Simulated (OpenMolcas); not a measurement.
# C4H4Si (SMILES C#C[SiH2]C#C): methods side by side

C4H4Si has 9 atoms, charge 0, and is taken as a singlet. SMILES: `C#C[SiH2]C#C`. The shape is that of a PBE0-D4/def2-TZVP optimisation.

Quantity: the HOMO–LUMO gap, in eV. The values are calculated.

```tsv
level	kind	program	value (eV)	CPU time
HF/cc-pVDZ	Hartree–Fock	OpenMolcas	14.33	7.5 s
SVWN5/cc-pVDZ	LDA	OpenMolcas	5.66	21 s
BLYP/cc-pVDZ	GGA	OpenMolcas	5.75	31 s
PBE/cc-pVDZ	GGA	OpenMolcas	5.74	29 s
TPSS/cc-pVDZ	meta-GGA	OpenMolcas	5.98	41 s
B3LYP/cc-pVDZ	global hybrid	OpenMolcas	7.49	28 s
BHLYP/cc-pVDZ	global hybrid	OpenMolcas	10.07	27 s
B2PLYP/cc-pVDZ	double hybrid	OpenMolcas	10.32	21 s
```

The values span 5.66 to 14.33 eV. Orbital gaps aren't excitation energies, and those of double hybrids come from the SCF part alone; they tend to grow with the share of exact exchange. Times are those of the runs behind each value, whatever else they computed, on shared processors: orders of magnitude only.

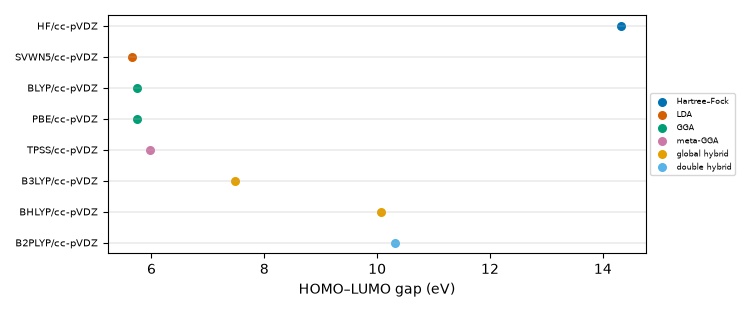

The values of the table, level by level.

Hardware for the timed runs behind this: one thread of Intel Xeon 6975P-C (Granite Rapids). The hosts were shared with other jobs.
